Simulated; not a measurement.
CBr3F (SMILES FC(Br)(Br)Br)

Input

```
crystal:
  periodic: [false, false, false]
  atoms:
    - {symbol: F, position_ang: [1.207088, -0.793218, 0.071159]}
    - {symbol: C, position_ang: [0.093649, -0.069168, -0.002688]}
    - {symbol: Br, position_ang: [-0.962864, -0.411704, 1.578692]}
    - {symbol: Br, position_ang: [-0.872938, -0.596932, -1.590590]}
    - {symbol: Br, position_ang: [0.584964, 1.797321, -0.098072]}
basis:
  gaussian: {orbitals: def2-TZVPP}
hamiltonian: {xc: pbe0, dispersion: d4}
output: {orbitals: {seedname: orbitals}}
```

Command:

```sh
dft run in.yaml --threads 4 --pin off --events-out ev --progress --plain --max-ram 10444MiB
```

Geometry: PBE0-D4/def2-TZVP.

The calculation used RKS PBE0-D4/def2-TZVPP.

What can the converged electron density and electron localisation function tell about the bonding?

C–Br (1.93 Å): the density is about 1.1 e/Å³ at the midpoint; the ELF peaks at about 0.90 between the atoms: localised, covalent bonding.

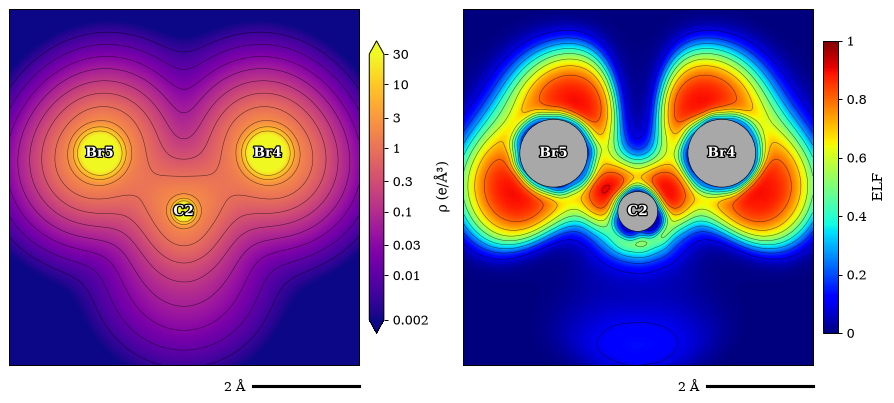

Computed electron density and electron localisation function on the plane of atoms Br4, C2 and Br5, in this order. Grey discs cover the atomic cores in the ELF map. 

A run of the PBE0-D4/def2-TZVPP single point behind this (5 atoms in its input) needed 3.7 s (wall time) on 4 threads of Arm Neoverse V2. The host was shared, and the program was a development build.
